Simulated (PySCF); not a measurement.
# CH9FGe2Si: what the fields show

The calculation's input:

```
{"job": {"kind": "uv", "xc": "wB97X-D", "basis": "def2-SVPD", "nstates": 8, "ntriplets": 3}, "charge": 0, "multiplicity": 1}
F     -0.744158     1.425322     1.747448
C     -0.094565     1.820755     0.587619
Ge     0.123701     0.172272    -0.530691
Si    -1.993787    -0.828088    -0.842391
Ge     1.948793    -1.045155     0.453479
H      0.846955     2.280761     0.896818
H     -0.724962     2.583144     0.124198
H      0.693874     0.756135    -1.827317
H     -2.530932    -1.263978     0.444698
H     -1.874436    -1.984873    -1.732021
H     -2.902124     0.145590    -1.450859
H      3.205865    -0.232723     0.602978
H      2.370544    -2.257720    -0.327576
H      1.674553    -1.571913     1.831450
```

Command:

```sh
OMP_NUM_THREADS=1 python probes_run.py task.json out
```

Geometry: GFN2-xTB.

All numbers below come from wB97X-D/def2-SVPD, SCF density, gas phase in PySCF 2.14.0.

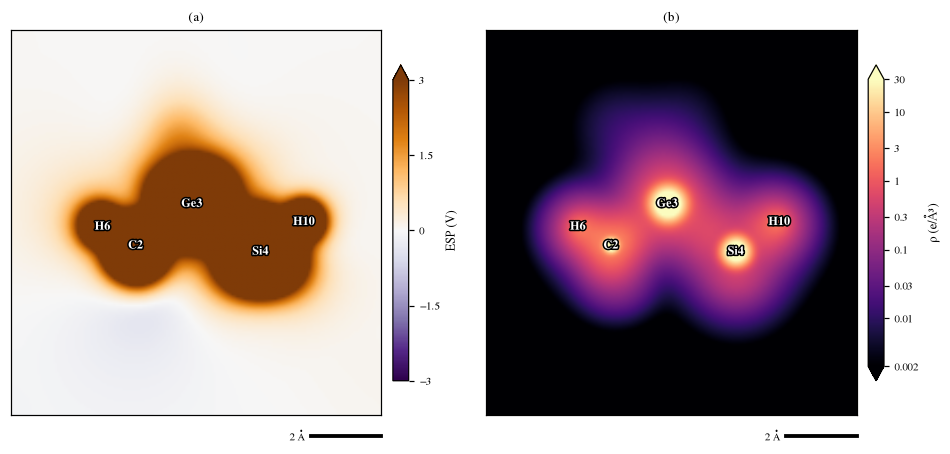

Figure 1. (a) molecular electrostatic potential; (b) total electron density on the plane of atoms C2, Ge3 and Si4.

> Describe what can be read from this map.

- The plane passes through C, Ge, Si and H nuclei.
- C–Ge (2.00 Å): ρ at the midpoint is about 0.84 e/Å³.
- Si–Ge (2.36 Å): ρ at the midpoint is about 0.63 e/Å³.
- C–H (1.09 Å): ρ at the midpoint is about 2 e/Å³.
- Si–H (1.46 Å): the density is about 0.79 e/Å³ at the midpoint.
- In this plane, outside the dense part of the molecule, the potential is most negative (−0.4 V) near F1, which lies off the plane.

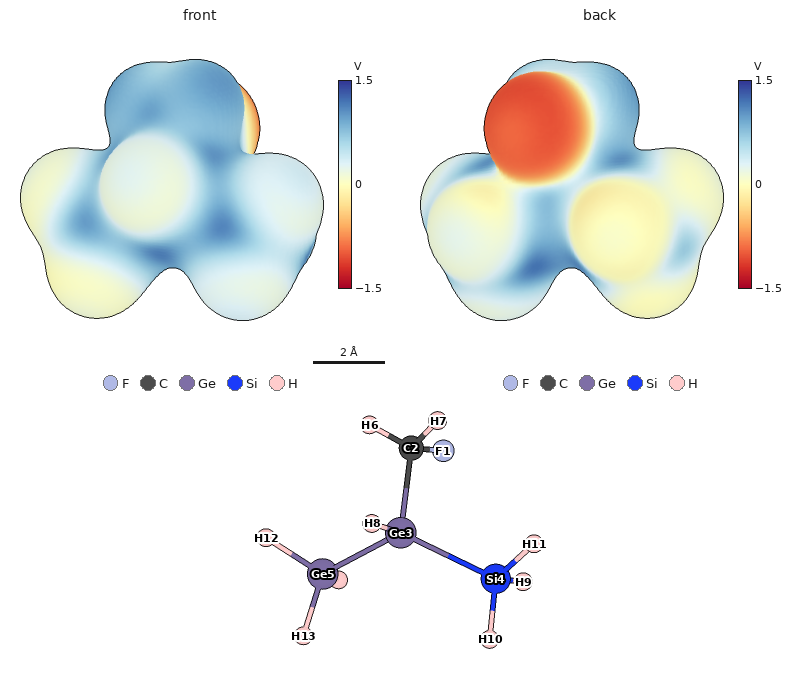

Figure 2. The molecular electrostatic potential painted on the density surface at 0.002 e/bohr³, seen from the front and from behind; the colour scale runs from red (negative) to blue (positive). The bare structure is drawn below in the same view.

> Describe the electrostatic potential map.

The most negative region (about −1.0 V, or −23 kcal/mol for a unit charge) lies over F1, the most positive (about +1.1 V, or +25 kcal/mol for a unit charge) over Ge3, Si4 and Ge5.

The TDDFT wB97X-D/def2-SVPD run behind this (14 atoms in its input) needed 1.9 min on one thread of Arm Neoverse N1, with a peak memory of 0.94 GiB. The host was shared, so the time is rough.
